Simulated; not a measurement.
A series of calculations on CH7BClN

Part 1: Relaxation

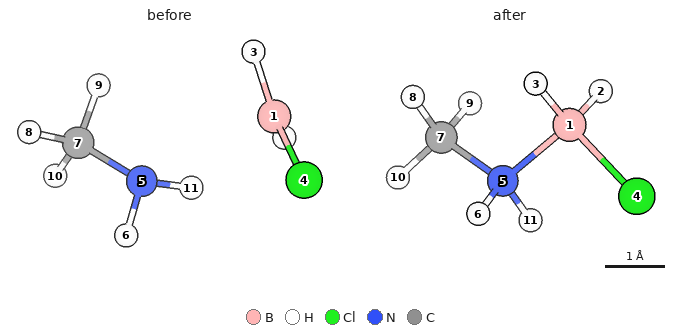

The structure of CH7BClN before (left) and after (right) a relaxation, at one scale.

The picture is a ball-and-stick view, seen at a tilt.

The run was meant to prepare an end point of a later path (reaction) calculation, from a guessed geometry; whether the relaxed structure still is that end point isn't judged here.

These are results of an electronic-structure code, RKS PBE-D4/6-31G*, not measurements. Settings: no spin polarisation; force threshold 0.03 eV/Å; at most 50 steps.

**Describe what moved and what it gained.**

Over 12 accepted moves (13 points after the start) the energy falls by 1.425 eV. The largest force component goes from 0.97 to 0.019 eV/Å. The line search rejected the trial step at point 12 of the run, counted from 0. The largest move after the best rigid fit is that of H3, 1.15 Å. By element the largest moves are H 1.15 Å, B 0.83 Å, Cl 0.80 Å, C 0.41 Å, N 0.37 Å. Among the contacts that change: B1–N5 2.731 → 1.634 Å, B1–Cl4 1.766 → 1.876 Å, N5–C7 1.463 → 1.487 Å, B1–H2 1.199 → 1.215 Å. New bonds form, among them: B1–N5 (2.73 → 1.63 Å). Among the angles between lasting bonds that change: H2–B1–H3 123.5° → 115.8°, H3–B1–Cl4 118.5° → 112.2°, H2–B1–Cl4 117.5° → 112.2°.

Part 2: Relaxation

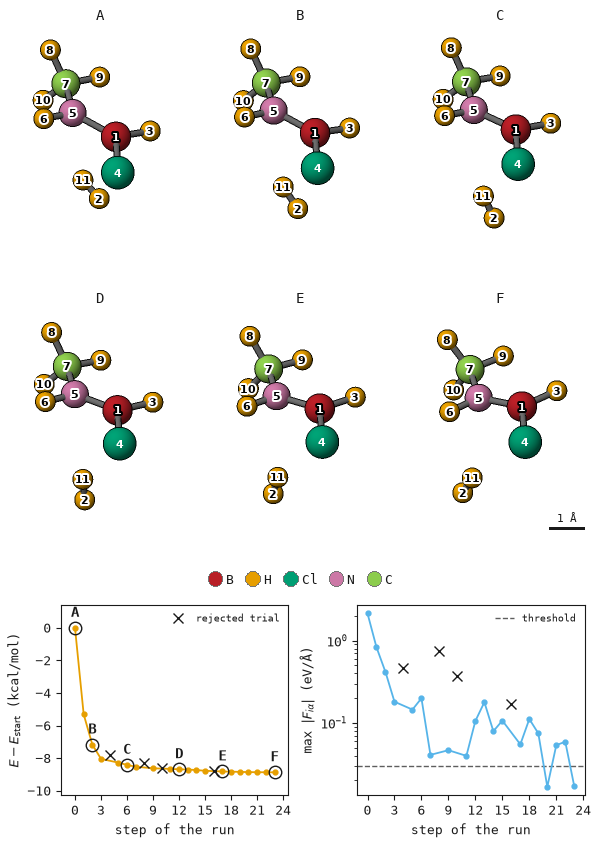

Frames of a relaxation of CH$_{7}$BClN, marked on the history of the run. The picture is a ball-and-stick view, seen from a free direction.

The run was meant to prepare an end point of a later path (reaction) calculation, from a guessed geometry; whether the relaxed structure still is that end point isn't judged here.

The calculation used RKS PBE-D4/6-31G*. (no spin polarisation; force threshold 0.03 eV/Å; at most 50 steps)

What happens along the run?

Answer. The energy falls by 8.87 kcal/mol in 19 accepted moves (23 points after the start). The largest force component goes from 2.1 to 0.017 eV/Å. The line search rejected the trial steps at points 4, 8, 10, 16 of the run, counted from 0. The forces were under the threshold at step 20 (counted from 0), but the run went on from there. The atom that moves furthest after the best rigid fit is H2 (1.37 Å). By element the largest moves are H 1.37 Å, Cl 0.53 Å, B 0.50 Å, N 0.19 Å, C 0.15 Å. Near-neighbour distances that change, for instance: B1–N5 1.469 → 1.396 Å, H2–H11 0.713 → 0.752 Å, B1–Cl4 1.779 → 1.787 Å, N5–C7 1.453 → 1.457 Å. The run took 74 s on 1 thread of Arm Neoverse V1, with other jobs on the host, peak memory 0.14 GiB. From step 0 to 2: H2 moves most (0.39 Å), energy −7.16 kcal/mol. From step 2 to 6: H2 moves most (0.38 Å), energy −1.25 kcal/mol. From step 6 to 12: H2 moves most (0.33 Å), energy −0.27 kcal/mol. From step 12 to 17: H2 moves most (0.35 Å), energy −0.13 kcal/mol. From step 17 to 23: H2 moves most (0.26 Å), energy −0.05 kcal/mol.

Part 3: Path

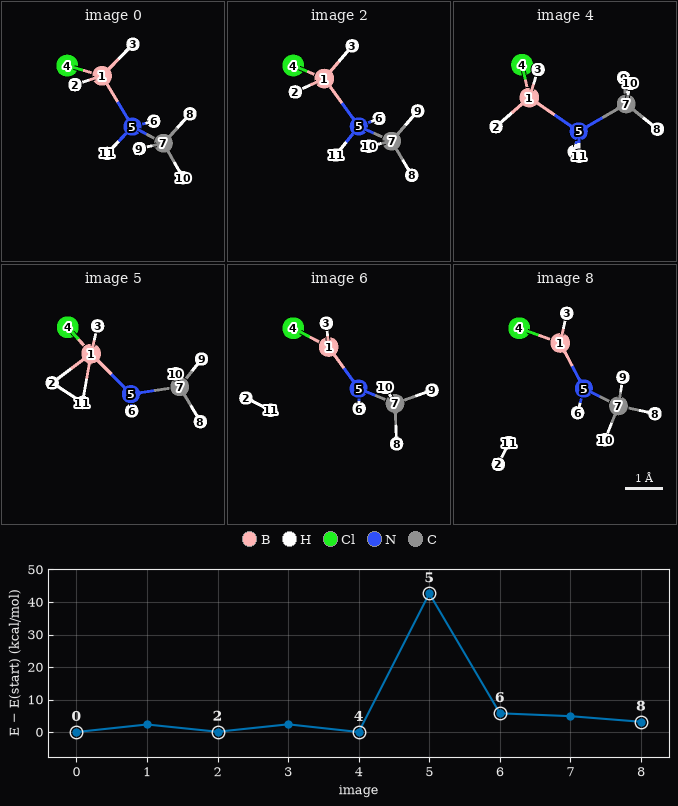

A nudged-elastic-band calculation for CH7BClN. Images are numbered from 0 (start) to 8 (end). The picture is a ball-and-stick view, seen from a free direction.

The calculation used an electronic-structure code, RKS PBE-D4/6-31G*. Run with 7 movable images; climbing image; force threshold 0.05 eV/Å; iteration limit 60; starting path through a guess of the saddle point.

What happens along the path, and what is the barrier?

Forward barrier 42.6 kcal/mol, backward barrier 39.5 kcal/mol, with image 5 at the top; the reaction energy is +3.2 kcal/mol. The profile has 3 maxima (images 1, 3, 5) with a dip at image 2, 4 (+0.1 kcal/mol, 0.0 kcal/mol), so the process runs in steps. The path has more than one stage, and so few images may leave a stage unresolved. Breaking: B1–H2 (1.21 → 1.41 at the top → 4.00 Å), N5–H11 (1.03 → 1.45 at the top → 2.76 Å). Forming: H2–H11 (2.54 → 0.98 at the top → 0.75 Å). The band converged in 40 iterations. The largest component of the band force went from 9 to 0.027 eV/Å. The climbing image converged on the top of the path. Its vibrational analysis gives one imaginary mode (1221i cm⁻¹), as a transition state must have.
